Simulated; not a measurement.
**Pt₂HS₄: single-point calculation (part 1 of 2)**

Pt₂HS₄ (slab, 14 atoms in the cell), computed with DFT PBE+D3(BJ), scalar-relativistic, plane waves, PAW, PAW set soft_1, no spin polarisation.

Figures and captions count atoms from 1; the log counts them from 0 in places.

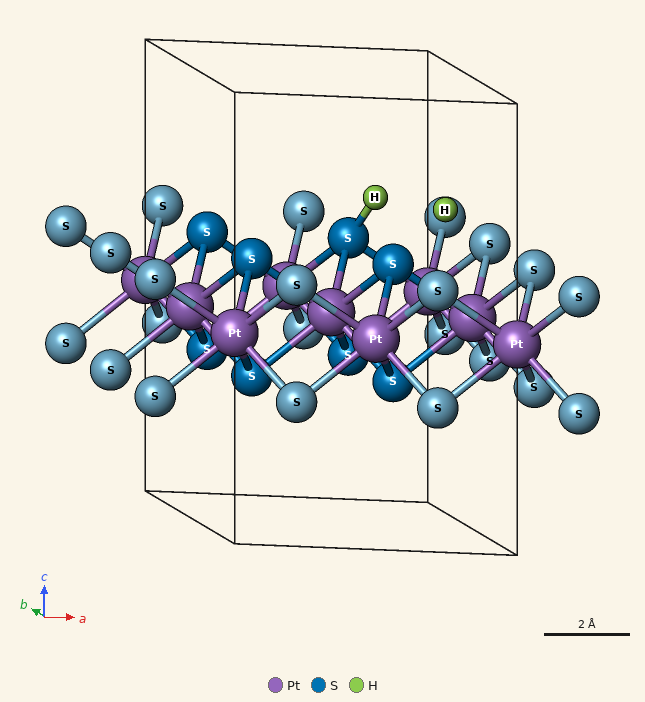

The structure as given in the input (ball-and-stick view of the cell of the calculation, with the vacuum cut short, seen slightly off an axis; neighbours outside the cell are drawn fainter). An atom can appear more than once, as a periodic image.

### Input file
```yaml
crystal:
  lattice:
    - [6.8569277558, 0.0, 0.0]
    - [-3.4284638779, 5.9382736284, 0.0]
    - [0.0, 0.0, 20.8345022645]
  atoms:
    - { symbol: Pt, position: [0.0, 0.0, 0.2600134653] }
    - { symbol: Pt, position: [0.0, 0.5, 0.2600134653] }
    - { symbol: Pt, position: [0.5, 0.0, 0.2600134653] }
    - { symbol: Pt, position: [0.5, 0.5, 0.2600134653] }
    - { symbol: S, position: [0.1666666667, 0.3333333333, 0.3280377029] }
    - { symbol: S, position: [0.1666666667, 0.8333333333, 0.3280377029] }
    - { symbol: S, position: [0.6666666667, 0.3333333333, 0.3280377029] }
    - { symbol: S, position: [0.6666666667, 0.8333333333, 0.3280377029] }
    - { symbol: S, position: [0.1666666667, 0.3333333333, 0.1919892277] }
    - { symbol: S, position: [0.1666666667, 0.8333333333, 0.1919892277] }
    - { symbol: S, position: [0.6666666667, 0.3333333333, 0.1919892277] }
    - { symbol: S, position: [0.6666666667, 0.8333333333, 0.1919892277] }
    - { symbol: H, position: [0.7392403301, 0.7607596699, 0.3803547675] }
    - { symbol: H, position: [0.9274263366, 0.5725736634, 0.3803547675] }
basis:
  ecutwfc: 420
kpoints:
  mp_grid: { grid: [6, 6, 1] }
hamiltonian:
  xc: pbe
  pseudopotentials: { kind: paw, paw: { folder: soft_1 } }
  dispersion: d3bj
scf:
  occupations: { method: gaussian, width: 0.1 }
output:
  forces: true
  eigenvalues: true
  write_density: true
  write_potential: true
  elf: true
  volumetric_format: npy
efield:
  axis: 3
  dipole_correction: true
  ramp_width: 0.04
```

Run on 2 threads of Intel Xeon (Granite Rapids), 32 GiB of memory available, shared host.

Launch command:
```bash
dft run input.yaml --threads 2 --pin off --max-ram 6144MiB --backend cpu --events-out ev --progress --plain --runs-dir out
```

### The program's output
```
Engine: dft, x86_64-unknown-linux-gnu
Pseudopotentials: kind: paw
Pseudopotential: Pt, paw, valence charge 18, recommended cutoff 420 eV (normal), [file]
Pseudopotential: S, paw, valence charge 6, recommended cutoff 420 eV (normal), [file]
Pseudopotential: H, paw, valence charge 1, recommended cutoff 420 eV (normal), [file]
Functional definition: PBE
  parameter kappa = 0.804
  parameter beta = 0.06672455060314922
  exchange = pbe_x(kappa = kappa, mu = beta*pi^2/3)
  correlation = pbe_c(beta = beta)
Crystal: 14 atoms, lattice volume = 848.346 Å³
Basis set: ecut = 420 eV, 16605 PW (Γ), exchange–correlation on 96×96×288 points (8 copies of the dense FFT grid, shifted against one another)
Bands: 75, of which v1, the nominal top of the filled ones, is band 61 counted from 1 (60 counted from 0)
Symmetry: 2 space group operations
Space group: Cm (ITA 8), of the structure as read, at distance tolerance 9.5e-5 Å
k-points: 13 of 36 (time reversal used)
Non-local potential: Pt, projectors of the file, l = 0: 3, l = 1: 2, l = 2: 2, l = 3: 1
Non-local potential: S, projectors of the file, l = 0: 2, l = 1: 2, l = 2: 1
Non-local potential: H, projectors of the file, l = 0: 2, l = 1: 1
PAW form: soft (Blöchl's): semilocal exchange-correlation on the pseudo side does not see the compensation charge
PAW one-centre angular grid: Pt, 590 points (default); XC on 64 Gauss nodes
PAW one-centre angular grid: S, 110 points (default); XC on 64 Gauss nodes
PAW one-centre angular grid: H, 110 points (default); XC on 64 Gauss nodes
Initial wavefunctions: pseudopotential atomic-orbital guess
Functional: x = pbe(κ = 0.804, μ = 0.2195149727645171), c = pbe(β = 0.06672455060314922)
SCF iter   1: F=—  HF=-57349.923040 eV  |F-HF|=—  |Δ(HF+E_count)|=         —  Δρ=4.66e-2  dr2=2.52e1  ethr=3.10e-3  p=-0.000 e·Å  D=-3.03e-6 V/Å  ΔV_dip=0.00 eV  dr2_dipole=1.02e-2  V_vac-E_F(+/−)=4.75/4.75 eV  ⟨swp⟩=11.3  Hψ=5315  notcnv=0  defer=2
efield: sawtooth ramp at fractional position 0.7662 (placed from the atoms, in the widest stretch of the axis that holds none; the zero of the levels goes with the place), width 0.0400; the density the first Hamiltonian is built on has a dipole p = -0.000 e·Å; the dipole correction subtracts the counter field D = -3.03e-6 V/Å, which shifts the + side's vacuum level by +0.00 eV against the − side's; the planar-averaged density in the ramp window peaks in size at 5.4e-6 e/Å³
preconditioner: auto → LDOS  [metal: Δε(μ)=0.020 eV  Ē_g=8.117 eV  σ=0.100 eV  W_gap=0.11  n_scr=108 (ndim 8)  ℏωp=12.1 eV  f_vac=0.679  D(μ)=11.87/eV (n_scr^D=52)  β→1.0]
SCF iter   2: F=—  HF=-57346.530235 eV  |F-HF|=—  |Δ(HF+E_count)|=    3.39e0  Δρ=1.48e-2  dr2=4.34e0  ethr=3.10e-3  p=-0.002 e·Å  D=-4.43e-4 V/Å  ΔV_dip=0.01 eV  dr2_dipole=3.76e-1  V_vac-E_F(+/−)=4.76/4.75 eV  ⟨swp⟩=3.0  Hψ=2071  notcnv=0  defer=75
SCF iter   3: F=—  HF=-57346.141139 eV  |F-HF|=—  |Δ(HF+E_count)|=   3.89e-1  Δρ=9.31e-3  dr2=1.01e0  ethr=3.10e-3  p=0.092 e·Å  D=1.96e-2 V/Å  ΔV_dip=-0.41 eV  dr2_dipole=2.24e-3  V_vac-E_F(+/−)=4.74/5.15 eV  ⟨swp⟩=3.0  Hψ=1544  notcnv=0  defer=75
SCF iter   4: F=—  HF=-57345.946308 eV  |F-HF|=—  |Δ(HF+E_count)|=   1.95e-1  Δρ=2.85e-3  dr2=2.32e-1  ethr=8.26e-4  p=0.096 e·Å  D=2.05e-2 V/Å  ΔV_dip=-0.43 eV  dr2_dipole=1.05e-2  V_vac-E_F(+/−)=4.74/5.16 eV  ⟨swp⟩=3.0  Hψ=1932  notcnv=0  defer=75
SCF iter   5: F=—  HF=-57345.904506 eV  |F-HF|=—  |Δ(HF+E_count)|=   4.18e-2  Δρ=8.81e-4  dr2=1.80e-2  ethr=1.90e-4  p=0.107 e·Å  D=2.27e-2 V/Å  ΔV_dip=-0.47 eV  dr2_dipole=1.83e-3  V_vac-E_F(+/−)=4.76/5.23 eV  ⟨swp⟩=2.0  Hψ=1380  notcnv=0  defer=75
SCF iter   6: F=—  HF=-57345.902304 eV  |F-HF|=—  |Δ(HF+E_count)|=   2.20e-3  Δρ=3.47e-4  dr2=2.83e-3  ethr=1.48e-5  p=0.113 e·Å  D=2.40e-2 V/Å  ΔV_dip=-0.50 eV  dr2_dipole=3.95e-5  V_vac-E_F(+/−)=4.76/5.26 eV  ⟨swp⟩=2.2  Hψ=1538  notcnv=0  defer=75
SCF iter   7: F=—  HF=-57345.902051 eV  |F-HF|=—  |Δ(HF+E_count)|=   2.53e-4  Δρ=1.54e-4  dr2=3.96e-4  ethr=2.32e-6  p=0.114 e·Å  D=2.44e-2 V/Å  ΔV_dip=-0.51 eV  dr2_dipole=1.06e-6  V_vac-E_F(+/−)=4.76/5.27 eV  ⟨swp⟩=2.0  Hψ=1380  notcnv=0  defer=75
SCF iter   8: F=—  HF=-57345.902090 eV  |F-HF|=—  |Δ(HF+E_count)|=   3.89e-5  Δρ=4.21e-5  dr2=3.17e-5  ethr=3.24e-7  p=0.115 e·Å  D=2.45e-2 V/Å  ΔV_dip=-0.51 eV  dr2_dipole=2.26e-6  V_vac-E_F(+/−)=4.77/5.28 eV  ⟨swp⟩=2.2  Hψ=1475  notcnv=0  defer=75
SCF iter   9: F=—  HF=-57345.901899 eV  |F-HF|=—  |Δ(HF+E_count)|=   1.91e-4  Δρ=1.27e-5  dr2=2.09e-6  ethr=2.60e-8  p=0.115 e·Å  D=2.46e-2 V/Å  ΔV_dip=-0.51 eV  dr2_dipole=6.52e-9  V_vac-E_F(+/−)=4.77/5.28 eV  ⟨swp⟩=2.0  Hψ=1495  notcnv=0  defer=75
SCF iter  10: F=—  HF=-57345.901902 eV  |F-HF|=—  |Δ(HF+E_count)|=   3.70e-6  Δρ=5.08e-6  dr2=4.89e-7  ethr=1.71e-9  p=0.115 e·Å  D=2.46e-2 V/Å  ΔV_dip=-0.51 eV  dr2_dipole=4.62e-10  V_vac-E_F(+/−)=4.77/5.28 eV  ⟨swp⟩=2.7  Hψ=1880  notcnv=0  defer=75
SCF iter  11: F=-57345.901903 eV  HF=-57345.901903 eV  |F-HF|=3.35e-7  |Δ(HF+E_count)|=   6.63e-7  Δρ=2.36e-6  dr2=7.59e-8  ethr=8.20e-11  p=0.115 e·Å  D=2.46e-2 V/Å  ΔV_dip=-0.51 eV  dr2_dipole=2.41e-9  V_vac-E_F(+/−)=4.77/5.28 eV  ⟨swp⟩=23.2  Hψ=9675  notcnv=0
SCF 1 converged in 11 iterations: F = -57345.901903 eV  dr2 = 7.59e-8
  greatest PAW one-centre occupation: 1.000 electrons in one spin orbital (limit 2), on the Pt atom at site 1 (counted from 0), in its partial waves of l = 0
```

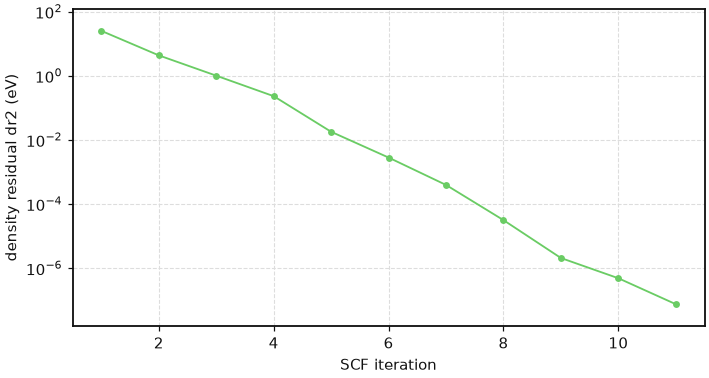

Convergence of the self-consistent field: density residual dr2 against the SCF iteration. The residual falls at every step.

```
WARN: The input density's exchange-correlation potential varies sharply where the density is thin. Do not read a vacuum level from v_tot or v_xc, or from such a field of the output density. On a cell that repeats whose density bears no net charge and no dipole along the vacuum's axis use v_es (v_loc + v_h of the components); under efield.dipole_correction with no amplitude use v_es + v_field, which holds any external_charges[].barrier, or the levels of the report's work_function block, which leave it out; under a non-zero efield.amplitude the vacuum is tilted and has no level; on a cell that repeats and bears such a dipole with no correction it is tilted too, and efield.dipole_correction with no amplitude gives each side of its ramp a level where efield: is served; in a cell that repeats whose density bears a net charge (total_charge, or a fill off its count) it is curved and has none; of a slab under crystal.periodic whose density bears no net charge use v_es, which has a level on each side, short of where the two are joined; of another it falls or rises all the way out and has none; of a slab beside external_charges read slab_vacuum_level instead, which it has where they leave it neutral. The grid or the basis barely resolves most such structure, and the values can differ between equally converged runs; as a rule a tighter scf.convergence.dr2_threshold does not remove it. Where the density itself ripples (under the LDA too) a higher basis.ecutwfc lessens it. The files hold the spikes' plane waves up to the density's cutoff. Files: v_tot and the like, and their columns of v_z.tsv (output.write_potential); v_xc and the like, and their columns of v_comp_z.tsv (output.write_potential_components); where files of the output density stand in their place, no point of their own thin density is over the threshold below, and this is of outcome.potential() and, of a run that writes arrays (npy), the arrays of these names. Measured: with its Gaussian average of σ = 0.25 Å subtracted twice, the exchange-correlation potential is over 0.1 eV at 1951 of the grid points where the equally averaged density (valence and model cores) is under 1e-3 e/Å³, and 0.162 eV at the most among them, at an averaged density of 1.4e-8 e/Å³. See output.write_potential in the manual, Limitations
SCF converged after 11 iterations
Free energy (F): -57345.901903 eV
Harris-Foulkes:  -57345.901903 eV  (|F-HF|=3.35e-7)
Internal energy: -57345.852794 eV  (E = F + TS)
E sigma→0 (E₀):  -57345.877349 eV
Entropy (-TS):   -0.049109 eV (-3.508 meV/atom)
Fermi energy:    -0.737094 eV
Dipole field:    D = 0.024625 V/Å  (p = 0.115449 e·Å, saw-weighted, corrected)
Work function:   Φ+ = 4.7655 eV   Φ− = 5.2785 eV
Levels:          The Fermi level and band energies are counted from a zero that moves with the ramp; work functions are not
--- Per-component energies (eV) ---
  E_band       = -2676.290244
  E_kinetic    = 3246.962199
  E_local      = -87510.090797  (includes V_loc(G=0)·N_el)
  E_nonlocal   = 1095.237135
  E_hartree    = 41798.634147
  E_xc         = -1649.142087
  E_vxc        = -1758.185687  (∫ρ·V_xc dr)
  E_paw        = -42804.673598  (= ΣΔE_a)
  E_vpaw       = -1348.989513  (= ΣTr[D̂ρ^β])
  E_aug_tail   = 0.002873  (compensation charges beyond the density's cutoff)
  E_efield     = 0.001421  (sawtooth field / dipole correction)
  E_vefield    = 1.516682  (∫n·V_field dr)
  E_ewald      = 28480.836756
  E_disp       = -3.620841  (pairwise vdW)
  E_smearing   = -0.049109  (= −TS)
  E_closure    = 0.000000  (closes the sum)
  Σ components = -57345.901903   (vs F -57345.901903, Δ=0.00e0)
```

The PBE+D3(BJ) single point behind this (14 atoms in its input) took 23 s of wall time on 2 threads of Intel Xeon 6975P-C (Granite Rapids). The machine was shared, so the time is rough. The program was a development build.
